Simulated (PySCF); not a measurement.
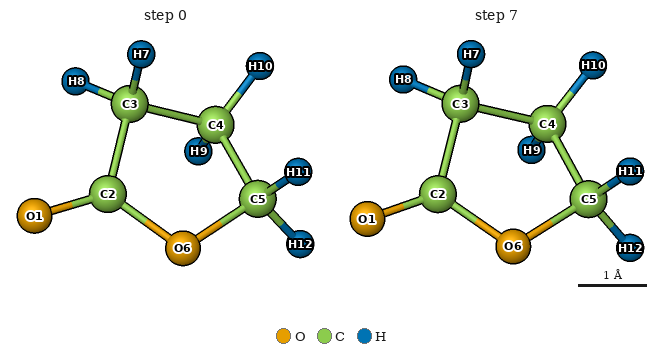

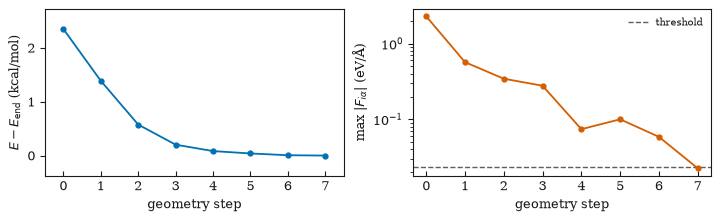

First and last geometry of a relaxation of C$_{4}$H$_{6}$O$_{2}$, with the history of the run. A ball-and-stick model, seen at a tilt.

The start comes from MMFF94s.

All numbers below come from PBE0-D3(BJ)/def2-SVP geometry optimisation, gas phase (PySCF). 

Question: What do the curves and the structures tell?

Answer: It converged. The largest moves after the best rigid fit, 0.070 Å, are those of H8 and H12. By element the largest moves are H 0.070 Å, O 0.055 Å, C 0.030 Å. Some distances before and after: O1–C2 1.220 → 1.193 Å, C4–C5 1.506 → 1.526 Å, C2–C3 1.499 → 1.518 Å, C2–O6 1.366 → 1.353 Å. Among the angles between lasting bonds that change: C4–C3–H8 111.6° → 115.9°, H7–C3–H8 110.8° → 107.3°, O1–C2–C3 125.5° → 128.7°. Over 7 geometry steps the energy falls by 2.35 kcal/mol. The largest force component goes from 2.3 to 0.023 eV/Å.

The PBE0-D3(BJ)/def2-SVP geometry optimisation behind this (12 atoms in its input) took 67 s of wall time on one thread (processor not recorded).
